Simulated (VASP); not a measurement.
# States at the surface and inside: Os(101̄0)

A slab of 12 layers with Os(101̄0) faces, relaxed. Computed with PBE in VASP (a plane-wave cutoff of 320 eV and 11 × 7 × 1 k-points). The map gives each layer's density of states an atom. Energies come in steps of 0.2 eV.

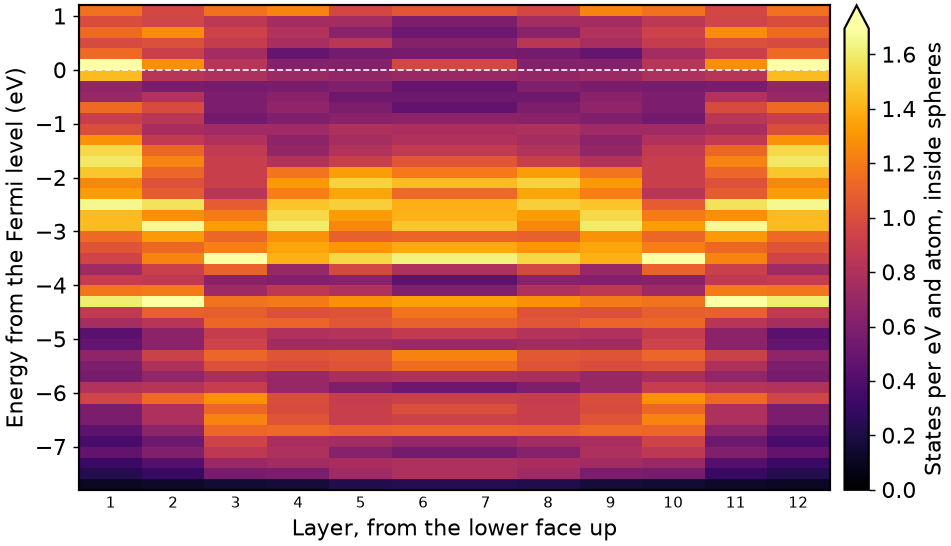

On average between −2 and 0 eV the outermost layers have 1.2 states per eV and atom, the middle layer 0.75. Between 0 and 1 eV the outermost layers have 1.2 states per eV and atom on average, the middle layer 0.65. Spin–orbit coupling is left out.

Cost of the run (VASP, SCF, PBE, Os, 12 atoms, k-mesh 11×7×1, cutoff 320 eV): 59 s of wall time on 4 MPI ranks of Intel Xeon 6975P-C (Granite Rapids), shared host.
